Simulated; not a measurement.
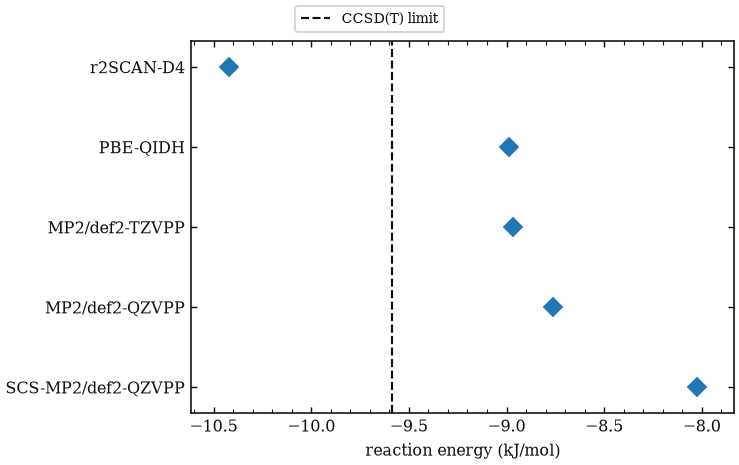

Electronic reaction energy of CH₈OSi₂ (C[SiH2][SiH2]O) + CH₅FSSi (C[SiH](F)S) → Si₂H₆O (O[SiH2][SiH3]) + C₂H₇FSSi (C[Si](C)(F)S) (SMILES in brackets) at several levels (functionals in def2-TZVPP unless a basis is named), isolated molecules at PBE0-D4 triple-zeta geometries, minima by their frequencies, no zero-point or thermal terms. The line is frozen-core CCSD(T) at the basis limit (MP2 extrapolated from triple and quadruple zeta, plus CCSD(T) less MP2 in a smaller set). PBE-QIDH holds a correlation term that converges slowly with the basis, so part of the distance to the limit is basis error. No dispersion term is added to PBE-QIDH. The distance of MP2/def2-TZVPP, MP2/def2-QZVPP and SCS-MP2/def2-QZVPP to the limit includes basis error.

> Which level comes closest to the line (CCSD(T) limit), and which misses most?

Closest PBE-QIDH (−9.0 kJ/mol) and MP2/def2-TZVPP (−9.0 kJ/mol), against −9.6 kJ/mol; farthest SCS-MP2/def2-QZVPP (−8.0 kJ/mol).

> What do zero-point energy and temperature add?

Zero-point change −3.5 kJ/mol; at 298.15 K and 1 bar the CCSD(T) limit plus thermal terms gives an enthalpy of reaction of −11.7 and a free energy of −13.3 kJ/mol (harmonic PBE0-D4 modes, ideal gas).

Known limits of this run: one conformer of each flexible molecule.
